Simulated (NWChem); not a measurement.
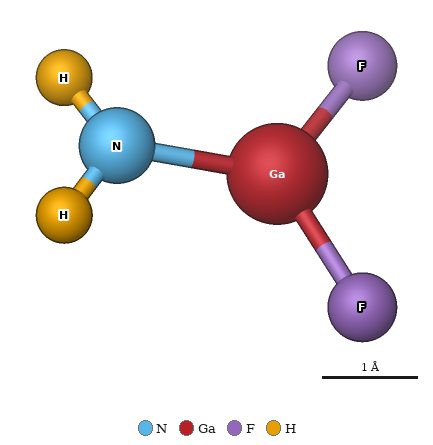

The structure (ball-and-stick view, seen at a tilt). Sticks mark near contacts. Bond lengths as drawn: F–Ga 1.74 Å, Ga–N 1.79 Å and H–N 1.01 Å.

GaNH2F2: energy and gradient calculation

GaNH2F2, SMILES [NH2][Ga]([F])[F], computed with PBE0/def2-SVP, RKS (NWChem 7.3.0).

The geometry comes from this level: PBE0-D4/def2-TZVP.

**The input**
```python
from ase import Atoms
from ase.calculators.nwchem import NWChem

molecule = Atoms(['N', 'Ga', 'F', 'F', 'H', 'H'], positions=[
    [-0.297500, 0.963700, -0.172700],
    [0.284200, -0.715300, 0.042000],
    [1.685000, -1.101600, 0.997700],
    [-0.455300, -2.067700, -0.763400],
    [0.025100, 1.704800, 0.425700],
    [-1.199500, 1.152100, -0.575400],
])

calc = NWChem(
    label='struct',
    theory='dft',
    memory='2200 mb',
    basis='def2-SVP',
    basispar='spherical bse',
    dft={'xc': 'pbe0', 'mult': '1', 'grid': 'xfine', 'convergence': 'energy 1e-08', 'iterations': '100', 'mulliken': None},
)
molecule.calc = calc

forces = molecule.get_forces()
print("Total energy (eV):", round(molecule.get_potential_energy(), 6))
print("forces (eV/A):")
for s, f in zip(molecule.symbols, forces):
    print(f"{s:2s} {f[0]:10.5f} {f[1]:10.5f} {f[2]:10.5f}")
print("dipole (e A):", molecule.get_dipole_moment().round(4))
```

**File struct.nwi**
```
title "struct"

permanent_dir struct

scratch_dir struct

start struct

geometry units angstrom nocenter noautosym noautoz
  N  -2.9749999999999999e-01 9.6370000000000000e-01 -1.7269999999999999e-01
  Ga 2.8420000000000001e-01 -7.1530000000000005e-01 4.2000000000000003e-02
  F  1.6850000000000001e+00 -1.1015999999999999e+00 9.9770000000000003e-01
  F  -4.5529999999999998e-01 -2.0676999999999999e+00 -7.6339999999999997e-01
  H  2.5100000000000001e-02 1.7048000000000001e+00 4.2570000000000002e-01
  H  -1.1995000000000000e+00 1.1520999999999999e+00 -5.7540000000000002e-01
end

memory 2200 mb

basis spherical bse noprint
   * library def2-SVP
end

dft
  xc pbe0
  mult 1
  grid xfine
  convergence energy 1e-08
  iterations 100
  mulliken
end

task dft gradient
```

Machine: 1 thread of Intel Xeon (Granite Rapids), 16 GiB of memory available, shared host.

Launch command:
```bash
export ASE_NWCHEM_COMMAND="nwchem PREFIX.nwi > PREFIX.nwo"
python run.py
```

**Log**
```
Total energy (eV): -59311.149253
forces (eV/A):
N     0.17998   -0.35049   -0.02283
Ga   -0.01789    0.08012   -0.01846
F     0.05194    0.00149    0.03959
F    -0.04042   -0.04165   -0.03492
H     0.10639    0.24117    0.17725
H    -0.27999    0.06932   -0.14059
dipole (e A): [-0.3135  0.631   0.0353]
```

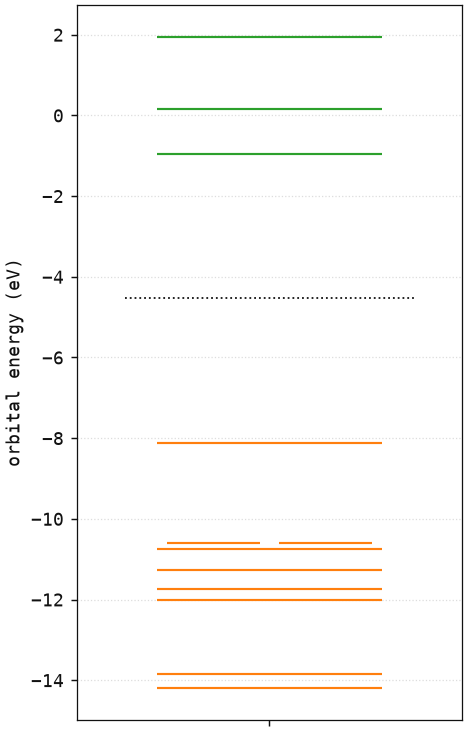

Orbital energies near the frontier; the dotted line parts filled from empty levels, and levels within 0.02 eV of each other stand side by side. Highest filled −8.12 eV, lowest empty −0.95 eV, 7.17 eV apart.

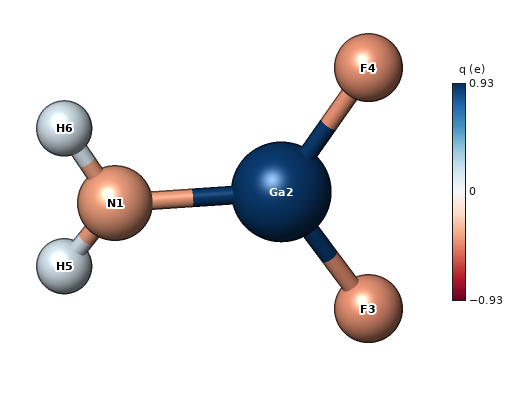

Mulliken charges, as the colour of each atom (ball-and-stick view, seen at a tilt; atoms are numbered from 1 in the order of the input). By element: N −0.38, Ga +0.89, F −0.41 and H +0.15 e.

**Summary**

```csv
quantity,value
outcome,converged
total energy,−2179.644550 hartree
basis functions,84
largest force,0.395 eV/Å
HOMO,−8.12 eV
LUMO,−0.95 eV
dipole moment,3.39 D
wall time,23 s
peak memory,0.13 GiB
```
